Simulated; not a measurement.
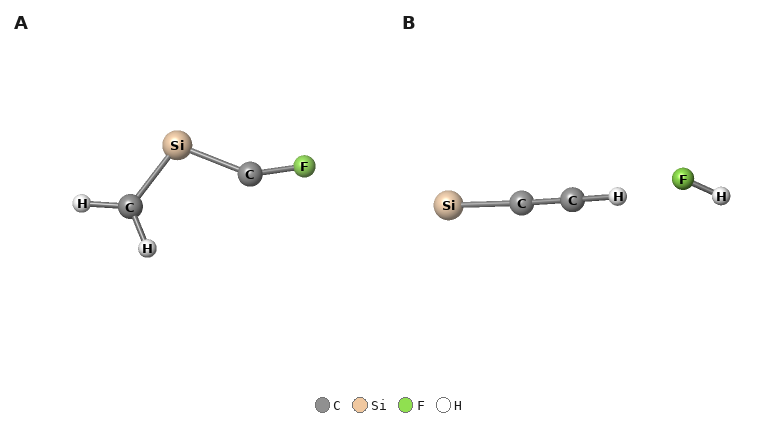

2 stationary structures of one formula. State: charge +1, singlet. Geometries: PBE-D4/def2-SVP. Electronic energies: PBE-D4/def2-SVP, without zero-point energy. No frequency run is at hand to confirm each as a minimum.

Rank them by energy, lowest first.

Answer. B is lowest; A lies 41.3 kcal/mol above it.

Cost: of two timed runs behind this (inputs of 6 atoms), the shorter needed 15 s of wall time and the longer 26 s, on 2 threads of Arm Neoverse V2. The hosts were shared with other jobs. The program was a development build.
